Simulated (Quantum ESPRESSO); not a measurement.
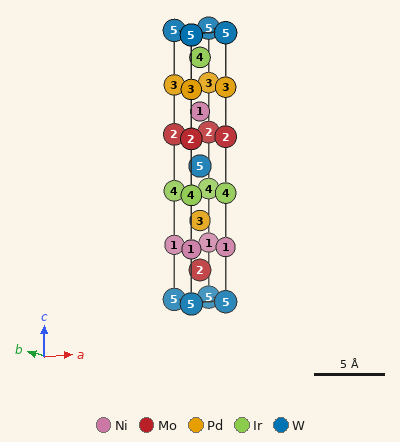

**Figure 1.** The structure as given in the input (spheres-only view of the cell 2 times as large as that of the calculation, set on its symmetry axes, seen at an oblique angle; atoms are numbered from 1 in the order of the input). An atom can appear more than once, as a periodic image.

## Run report: NiMoIrPdW, band-structure run

System: NiMoIrPdW (I4mm, 5 atoms in the cell).
Method: Kohn-Sham DFT of a periodic cell, PBE, spin-orbit coupling, PseudoDojo 0.4 FR PBE standard (Quantum ESPRESSO 7.5).

The structure was built on a prototype by a generator; it need not be a known phase. The run did not end well.

The input:
```
&CONTROL
  calculation = 'scf'
  prefix = 'pwscf'
  outdir = './tmp'
  pseudo_dir = './pseudo'
  tprnfor = .true.
  tstress = .true.
  disk_io = 'low'
/
&SYSTEM
  ibrav = 0
  celldm(1) = 8
  nat = 5
  ntyp = 5
  ecutwfc = 98
  nbnd = 112
  occupations = 'smearing'
  smearing = 'fd'
  degauss = 0.00367493
  noncolin = .true.
  lspinorb = .true.
  starting_magnetization(1) = 0.0556
  angle1(1) = 0
  angle2(1) = 0
  starting_magnetization(2) = 0.0714
  angle1(2) = 0
  angle2(2) = 0
  starting_magnetization(3) = 0
  starting_magnetization(4) = 0.0353
  angle1(4) = 0
  angle2(4) = 0
  starting_magnetization(5) = 0
/
&ELECTRONS
  conv_thr = 1d-09
  electron_maxstep = 120
  mixing_beta = 0.3
/
ATOMIC_SPECIES
Ni    58.6934 Ni.upf
Mo    95.9500 Mo.upf
Pd   106.4200 Pd.upf
Ir   192.2170 Ir.upf
W    183.8400 W.upf
CELL_PARAMETERS alat
 -0.3236250474728   0.3236250474728   2.2951833997678
  0.3236250474728  -0.3236250474728   2.2951833997678
  0.3236250474728   0.3236250474728  -2.2951833997678
ATOMIC_POSITIONS crystal
Ni     0.1986200000    0.1986200000    0.0000000000
Mo     0.6092200000    0.6092200000    0.0000000000
Pd     0.7931000000    0.7931000000    0.0000000000
Ir     0.3994400000    0.3994400000    0.0000000000
W      0.9956500000    0.9956500000    0.0000000000
K_POINTS automatic
8 8 8 0 0 0
```

Run as:
```bash
OMP_NUM_THREADS=1 mpirun -n 4 pw.x -nk 4 -in pw.in > pw.out
```

What the program printed:
```
This program is part of the open-source Quantum ESPRESSO suite
     for quantum simulation of materials; please cite
         "P. Giannozzi et al., J. Phys.:Condens. Matter 21 395502 (2009);
         "P. Giannozzi et al., J. Phys.:Condens. Matter 29 465901 (2017);
         "P. Giannozzi et al., J. Chem. Phys. 152 154105 (2020);
          URL
     in publications or presentations arising from this work. More details at

     Fixed quantization axis for GGA:     0.000000    0.000000    1.000000
     Message from routine setup:
     using ibrav=0 with symmetry is DISCOURAGED, use correct ibrav instead

     K-points division:     npool     =       4
     Subspace diagonalization in iterative solution of the eigenvalue problem:
     a serial algorithm will be used

     G-vector sticks info
     --------------------
     sticks:   dense  smooth     PW     G-vecs:    dense   smooth      PW
     Sum        4185    4185   1439                64559    64559   13091

     Using Slab Decomposition

     bravais-lattice index     =            0
     lattice parameter (alat)  =       8.0000  a.u.
     unit-cell volume          =     492.3020 (a.u.)^3
     number of atoms/cell      =            5
     number of atomic types    =            5
     number of electrons       =        81.00
     number of Kohn-Sham states=          112
     kinetic-energy cutoff     =      98.0000  Ry
     charge density cutoff     =     392.0000  Ry
     scf convergence threshold =      1.0E-09
     mixing beta               =       0.3000
     number of iterations used =            8  plain     mixing
     Exchange-correlation= PBE
                           (   1   4   3   4   0   0   0)
     Noncollinear calculation with spin-orbit

     celldm(1)=   8.000000  celldm(2)=   0.000000  celldm(3)=   0.000000
     celldm(4)=   0.000000  celldm(5)=   0.000000  celldm(6)=   0.000000

     crystal axes: (cart. coord. in units of alat)
               a(1) = (  -0.323625   0.323625   2.295183 )
               a(2) = (   0.323625  -0.323625   2.295183 )
               a(3) = (   0.323625   0.323625  -2.295183 )

     reciprocal axes: (cart. coord. in units 2 pi/alat)
               b(1) = (  0.000000  1.544998  0.217848 )
               b(2) = (  1.544998  0.000000  0.217848 )
               b(3) = (  1.544998  1.544998  0.000000 )

     PseudoPot. # 1 for Ni read from file:
     Ni.upf
     Pseudo is Norm-conserving + core correction, Zval = 18.0
     Generated using ONCVPSP code by D. R. Hamann
     Using radial grid of 1372 points, 10 beta functions with:
                l(1) =   0
                l(2) =   0
                l(3) =   1
                l(4) =   1
                l(5) =   1
                l(6) =   1
                l(7) =   2
                l(8) =   2
                l(9) =   2
               l(10) =   2

     PseudoPot. # 2 for Mo read from file:
     Mo.upf
     Pseudo is Norm-conserving + core correction, Zval = 14.0
     Generated using ONCVPSP code by D. R. Hamann
     Using radial grid of 1640 points, 10 beta functions with:
                l(1) =   0
                l(2) =   0
                l(3) =   1
                l(4) =   1
                l(5) =   1
                l(6) =   1
                l(7) =   2
                l(8) =   2
                l(9) =   2
               l(10) =   2

     PseudoPot. # 3 for Pd read from file:
     Pd.upf
     Pseudo is Norm-conserving + core correction, Zval = 18.0
     Generated using ONCVPSP code by D. R. Hamann
     Using radial grid of 1268 points, 10 beta functions with:
                l(1) =   0
                l(2) =   0
                l(3) =   1
                l(4) =   1
                l(5) =   1
                l(6) =   1
                l(7) =   2
                l(8) =   2
                l(9) =   2
               l(10) =   2

     PseudoPot. # 4 for Ir read from file:
     Ir.upf
     Pseudo is Norm-conserving + core correction, Zval = 17.0
     Generated using ONCVPSP code by D. R. Hamann
     Using radial grid of 1310 points, 14 beta functions with:
                l(1) =   0
                l(2) =   0
                l(3) =   1
                l(4) =   1
                l(5) =   1
                l(6) =   1
                l(7) =   2
                l(8) =   2
                l(9) =   2
               l(10) =   2
               l(11) =   3
               l(12) =   3
               l(13) =   3
               l(14) =   3

     PseudoPot. # 5 for W  read from file:
     W.upf
     Pseudo is Norm-conserving + core correction, Zval = 14.0
     Generated using ONCVPSP code by D. R. Hamann
     Using radial grid of 1396 points, 14 beta functions with:
                l(1) =   0
                l(2) =   0
                l(3) =   1
                l(4) =   1
                l(5) =   1
                l(6) =   1
                l(7) =   2
                l(8) =   2
                l(9) =   2
               l(10) =   2
               l(11) =   3
               l(12) =   3
               l(13) =   3
               l(14) =   3

     atomic species   valence    mass     pseudopotential
     Ni               18.00    58.69340     Ni( 1.00)
     Mo               14.00    95.95000     Mo( 1.00)
     Pd               18.00   106.42000     Pd( 1.00)
     Ir               17.00   192.21700     Ir( 1.00)
     W                14.00   183.84000     W ( 1.00)

      8 Sym. Ops. (no inversion) found

   Cartesian axes

     site n.     atom                  positions (alat units)
         1        Ni     tau(   1) = (  -0.0000000  -0.0000000   0.9117387  )
         2        Mo     tau(   2) = (  -0.0000000  -0.0000000   2.7965433  )
         3        Pd     tau(   3) = (   0.0000000   0.0000000   3.6406199  )
         4        Ir     tau(   4) = (   0.0000000   0.0000000   1.8335761  )
         5        W      tau(   5) = (  -0.0000000  -0.0000000   4.5703987  )

     number of k points=    76  Fermi-Dirac smearing, width (Ry)=  0.0037
                       cart. coord. in units 2pi/alat
        k(    1) = (   0.0000000   0.0000000   0.0000000), wk =   0.0019531
        k(    2) = (   0.1931247   0.1931247   0.0000000), wk =   0.0078125
        k(    3) = (   0.3862495   0.3862495   0.0000000), wk =   0.0078125
        k(    4) = (   0.5793742   0.5793742   0.0000000), wk =   0.0078125
        k(    5) = (  -0.7724989  -0.7724989   0.0000000), wk =   0.0039062
        k(    6) = (   0.1931247   0.0000000   0.0272309), wk =   0.0156250
        k(    7) = (   0.3862495   0.1931247   0.0272309), wk =   0.0156250
        k(    8) = (   0.5793742   0.3862495   0.0272309), wk =   0.0156250
        k(    9) = (   0.7724989   0.5793742   0.0272309), wk =   0.0156250
        k(   10) = (   0.3862495   0.0000000   0.0544619), wk =   0.0156250
        k(   11) = (   0.5793742   0.1931247   0.0544619), wk =   0.0156250
        k(   12) = (   0.7724989   0.3862495   0.0544619), wk =   0.0156250
        k(   13) = (   0.9656237   0.5793742   0.0544619), wk =   0.0156250
        k(   14) = (   0.1931247  -0.1931247   0.0544619), wk =   0.0156250
        k(   15) = (   0.5793742   0.0000000   0.0816928), wk =   0.0156250
        k(   16) = (   0.7724989   0.1931247   0.0816928), wk =   0.0156250
        k(   17) = (   0.9656237   0.3862495   0.0816928), wk =   0.0156250
        k(   18) = (   0.1931247  -0.3862495   0.0816928), wk =   0.0156250
        k(   19) = (  -0.7724989  -0.0000000  -0.1089238), wk =   0.0078125
        k(   20) = (  -0.5793742   0.1931247  -0.1089238), wk =   0.0156250
        k(   21) = (  -0.3862495   0.3862495  -0.1089238), wk =   0.0156250
        k(   22) = (   0.3862495   0.3862495   0.0544619), wk =   0.0156250
        k(   23) = (   0.5793742   0.5793742   0.0544619), wk =   0.0156250
        k(   24) = (   0.7724989   0.7724989   0.0544619), wk =   0.0078125
        k(   25) = (   0.0000000   0.0000000   0.0544619), wk =   0.0039062
        k(   26) = (   0.5793742   0.3862495   0.0816928), wk =   0.0156250
        k(   27) = (   0.7724989   0.5793742   0.0816928), wk =   0.0156250
        k(   28) = (   0.0000000  -0.1931247   0.0816928), wk =   0.0156250
        k(   29) = (   0.7724989   0.3862495   0.1089238), wk =   0.0078125
        k(   30) = (   0.9656237   0.5793742   0.1089238), wk =   0.0156250
        k(   31) = (   0.0000000  -0.3862495   0.1089238), wk =   0.0156250
        k(   32) = (   0.1931247  -0.1931247   0.1089238), wk =   0.0156250
        k(   33) = (  -1.5449978  -0.5793742  -0.0816928), wk =   0.0156250
        k(   34) = (  -1.3518731  -0.3862495  -0.0816928), wk =   0.0156250
        k(   35) = (   0.0000000   0.7724989  -0.0544619), wk =   0.0156250
        k(   36) = (  -1.3518731  -0.5793742  -0.0544619), wk =   0.0156250
        k(   37) = (  -1.1587484  -0.3862495  -0.0544619), wk =   0.0156250
        k(   38) = (   0.0000000   0.5793742  -0.0272309), wk =   0.0156250
        k(   39) = (   0.1931247   0.7724989  -0.0272309), wk =   0.0156250
        k(   40) = (  -1.1587484  -0.5793742  -0.0272309), wk =   0.0156250
        k(   41) = (   0.0000000   0.3862495   0.0000000), wk =   0.0078125
        k(   42) = (   0.1931247   0.5793742   0.0000000), wk =   0.0156250
        k(   43) = (   0.3862495   0.7724989   0.0000000), wk =   0.0156250
        k(   44) = (  -0.9656237  -0.5793742   0.0000000), wk =   0.0078125
        k(   45) = (   0.7724989   0.7724989   0.1089238), wk =   0.0039062
        k(   46) = (   0.0000000   0.0000000   0.1089238), wk =   0.0039062
        k(   47) = (   0.0000000  -0.1931247   0.1361547), wk =   0.0156250
        k(   48) = (  -1.5449978  -0.3862495  -0.0544619), wk =   0.0156250
        k(   49) = (  -1.3518731  -0.1931247  -0.0544619), wk =   0.0156250
        k(   50) = (   0.0000000   0.9656237  -0.0272309), wk =   0.0156250
        k(   51) = (  -1.3518731  -0.3862495  -0.0272309), wk =   0.0156250
        k(   52) = (   0.0000000   0.7724989   0.0000000), wk =   0.0078125
        k(   53) = (   0.1931247   0.9656237   0.0000000), wk =   0.0156250
        k(   54) = (  -1.1587484  -0.3862495   0.0000000), wk =   0.0078125
        k(   55) = (   0.0000000   0.0000000   0.1633856), wk =   0.0039062
        k(   56) = (  -1.5449978  -0.1931247  -0.0272309), wk =   0.0156250
        k(   57) = (   0.0000000   1.1587484   0.0000000), wk =   0.0078125
        k(   58) = (  -1.3518731  -0.1931247   0.0000000), wk =   0.0078125
        k(   59) = (  -1.5449978  -1.5449978  -0.2178475), wk =   0.0019531
        k(   60) = (   0.3862495  -0.1931247   0.0272309), wk =   0.0156250
        k(   61) = (   0.5793742  -0.3862495   0.0272309), wk =   0.0156250
        k(   62) = (   0.7724989  -0.5793742   0.0272309), wk =   0.0156250
        k(   63) = (   0.5793742  -0.1931247   0.0544619), wk =   0.0156250
        k(   64) = (   0.7724989  -0.3862495   0.0544619), wk =   0.0156250
        k(   65) = (   0.7724989  -0.1931247   0.0816928), wk =   0.0156250
        k(   66) = (   0.9656237  -0.3862495   0.0816928), wk =   0.0156250
        k(   67) = (   0.1931247   0.3862495   0.0816928), wk =   0.0156250
        k(   68) = (  -0.5793742  -0.1931247  -0.1089238), wk =   0.0156250
        k(   69) = (   0.5793742  -0.3862495   0.0816928), wk =   0.0156250
        k(   70) = (   0.7724989  -0.5793742   0.0816928), wk =   0.0156250
        k(   71) = (   0.7724989  -0.3862495   0.1089238), wk =   0.0078125
        k(   72) = (  -1.3518731   0.3862495  -0.0816928), wk =   0.0156250
        k(   73) = (  -1.3518731   0.5793742  -0.0544619), wk =   0.0156250
        k(   74) = (   0.1931247  -0.7724989  -0.0272309), wk =   0.0156250
        k(   75) = (  -1.1587484   0.5793742  -0.0272309), wk =   0.0156250
        k(   76) = (  -1.3518731   0.3862495  -0.0272309), wk =   0.0156250

     Dense  grid:    64559 G-vectors     FFT dimensions: ( 120, 120, 120)

     Generating pointlists ...
     new r_m :   0.2536 (alat units)  2.0286 (a.u.) for type    1
     new r_m :   0.2536 (alat units)  2.0286 (a.u.) for type    2
     new r_m :   0.2601 (alat units)  2.0807 (a.u.) for type    3
     new r_m :   0.2624 (alat units)  2.0988 (a.u.) for type    4
     new r_m :   0.2624 (alat units)  2.0988 (a.u.) for type    5

     Initial potential from superposition of free atoms

     starting charge      80.9975, renormalised to      81.0000

 ==============================================================================
     atom number    1 relative position :   -0.0000  -0.0000   0.9117
     charge :    16.770686  (integrated on a sphere of radius 0.254)
     magnetization :          0.000000    0.000000    0.930621
     magnetization/charge:    0.000000    0.000000    0.055491
     polar coord.: r, theta, phi [deg] :     0.930621    0.000000  360.000000

 ==============================================================================

 ==============================================================================
     atom number    2 relative position :   -0.0000  -0.0000   2.7965
     charge :    11.777806  (integrated on a sphere of radius 0.254)
     magnetization :          0.000000    0.000000    0.829088
     magnetization/charge:    0.000000    0.000000    0.070394
     polar coord.: r, theta, phi [deg] :     0.829088    0.000000  360.000000

 ==============================================================================

 ==============================================================================
     atom number    3 relative position :    0.0000   0.0000   3.6406
     charge :    16.705963  (integrated on a sphere of radius 0.260)
     magnetization :          0.000000    0.000000    0.013707
     magnetization/charge:    0.000000    0.000000    0.000820
     polar coord.: r, theta, phi [deg] :     0.013707    0.000000  360.000000

 ==============================================================================

 ==============================================================================
     atom number    4 relative position :    0.0000   0.0000   1.8336
     charge :    14.796178  (integrated on a sphere of radius 0.262)
     magnetization :          0.000000    0.000000    0.510039
     magnetization/charge:    0.000000    0.000000    0.034471
     polar coord.: r, theta, phi [deg] :     0.510039    0.000000  360.000000

 ==============================================================================

 ==============================================================================
     atom number    5 relative position :   -0.0000  -0.0000   4.5704
     charge :    11.596757  (integrated on a sphere of radius 0.262)
     magnetization :          0.000000    0.000000    0.017070
     magnetization/charge:    0.000000    0.000000    0.001472
     polar coord.: r, theta, phi [deg] :     0.017070    0.000000  360.000000

 ==============================================================================
     Starting wfcs are   98 randomized atomic wfcs +   14 random wfcs

     Self-consistent Calculation

     iteration #  1     ecut=    98.00 Ry     beta= 0.30
     Davidson diagonalization with overlap
     ethr =  1.00E-02,  avg # of iterations =  4.8

     total energy              =   -1117.92654917 Ry
     estimated scf accuracy    <      26.00114417 Ry

     total magnetization       =    -0.00    -0.00     0.69 Bohr mag/cell
     absolute magnetization    =     0.75 Bohr mag/cell

     iteration #  2     ecut=    98.00 Ry     beta= 0.30
     Davidson diagonalization with overlap
```

What the run reported:

- outcome: stopped at the time limit
- space group (tolerance 0.01 Å): I4mm (107)
- hardware: 4 threads of Intel Xeon @ 2.90GHz (Ice Lake), 128 GiB of memory available, shared host
- wall time: 40 min
- peak memory: 0.2 GiB

What went wrong:

The run was cut off by its time limit, so the output is incomplete. Further notes kept with the run: noisy local tail of the potential file shifts the pressure. Points of doubt noted for this run: coarse mesh; noisy local tail of the potential file shifts the pressure.
